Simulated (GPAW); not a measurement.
# How bonding lowers the inner potential of TlBr

TlBr in the cubic space group Fm3̄m, a = 6.762 Å. An unrelaxed 13.5 Å thick slab with its faces normal to [001] was run with PBE in GPAW. The curves are averages over planes parallel to the faces: above, the electron density less that of free spherical atoms; below, what this does to the electrostatic potential. Grey lines mark the atomic planes; the vacuum lies on both sides.

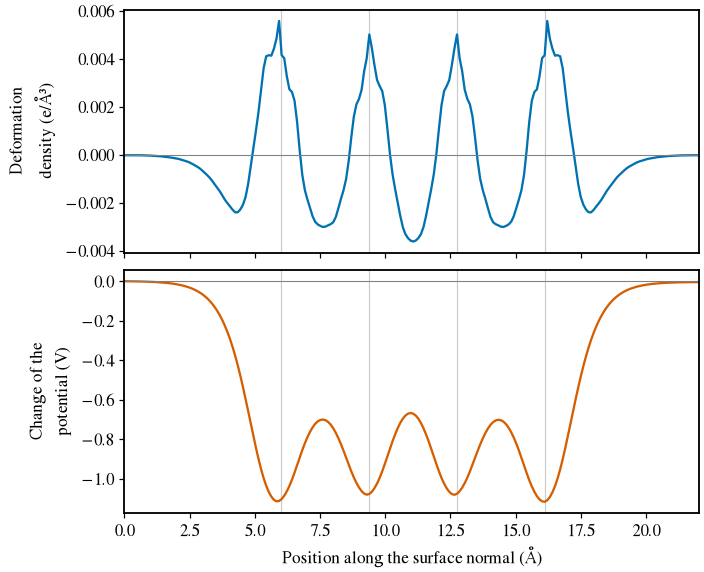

Averaged over the slab the potential changes by −0.90 V. Superposed free atoms alone have a mean inner potential of 12.16 V, so the slab comes to 11.26 V. The inner potential measures how far the electron clouds reach out, and bonding draws them in. An electron wave that passes through is shifted in phase by this potential, which is how electron holography measures it. This is not the usual form of TlBr, which has the space group Pm3̄m.

Unless a measurement is named, the values are calculated.

What the underlying runs cost (GPAW, PBE, TlBr, cutoff 450 eV), all on 4 MPI ranks of Arm Neoverse V1, shared host:

| run | atoms | k-mesh | wall time |
| --- | --- | --- | --- |
| SCF and density | 2 | 5×5×5 | 5.7 s |
| slab of the crystal | – | 3×3×1 | 62 s |
